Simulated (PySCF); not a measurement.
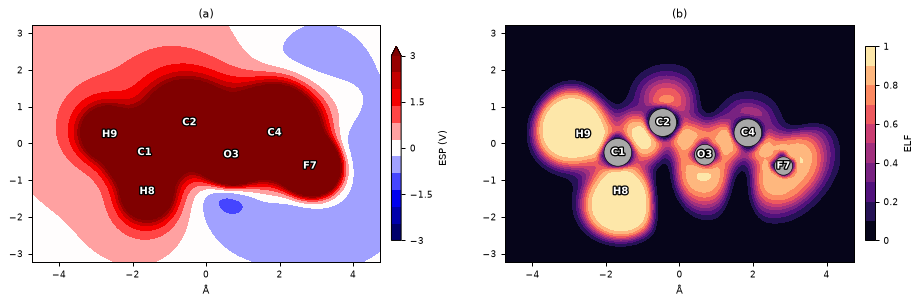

*C$_{3}$H$_{4}$F$_{3}$O (SMILES [CH2]COC(F)(F)F) (doublet). (a) molecular electrostatic potential; (b) electron localisation function on the plane of atoms C1, C2 and O3. Grey discs cover the atomic cores in the ELF map.*

Geometry: GFN2-xTB.

These are results of UKS B3LYP, pcH-1 on C F H O, non-relativistic, mean-field spin-orbit, GIAO (PySCF 2.14.0, density-fitted response routines), not measurements.

```yaml
atoms:
  - { symbol: C, position_ang: [1.9253, 0.3158, 0.2411] }
  - { symbol: C, position_ang: [0.6296, -0.3477, 0.0700] }
  - { symbol: O, position_ang: [-0.4077, 0.6518, 0.0140] }
  - { symbol: C, position_ang: [-1.6262, 0.1984, -0.1729] }
  - { symbol: F, position_ang: [-1.7901, -0.4594, -1.3401] }
  - { symbol: F, position_ang: [-2.0364, -0.6755, 0.7701] }
  - { symbol: F, position_ang: [-2.4891, 1.2041, -0.1706] }
  - { symbol: H, position_ang: [1.9814, 1.3829, 0.2249] }
  - { symbol: H, position_ang: [2.8049, -0.2819, 0.3586] }
  - { symbol: H, position_ang: [0.5989, -0.9456, -0.8595] }
  - { symbol: H, position_ang: [0.4148, -1.0401, 0.9028] }
```

Describe what can be read from this map.

Answer. The section cuts through C, O, F and H sites. C–O (1.31 Å): the ELF peaks at about 0.90 between the atoms: a shared but strongly polarised pair. C–F (1.33 Å): the ELF peaks at about 0.85 between the atoms, as expected for a shared but strongly polarised pair. C–C (1.47 Å): the ELF peaks at about 0.95 between the atoms: a covalent bond. C–H (1.07 Å): the ELF climbs to about 1 towards the hydrogen, as it does in any bond to H: an ordinary covalent bond to hydrogen. C–O (1.44 Å): the ELF peaks at about 0.90 between the atoms: a shared but strongly polarised pair. The ELF also peaks beside F7 and O3, away from the bonds: non-bonding electrons, paired or unpaired. Outside the dense part of the molecule the potential is most negative (−1.0 V) near O3.

Cost: the PySCF run behind this (11 atoms in its input) took 37 s of wall time on one thread of Arm Neoverse V2, with a peak memory of 0.75 GiB. The host was shared with other jobs.
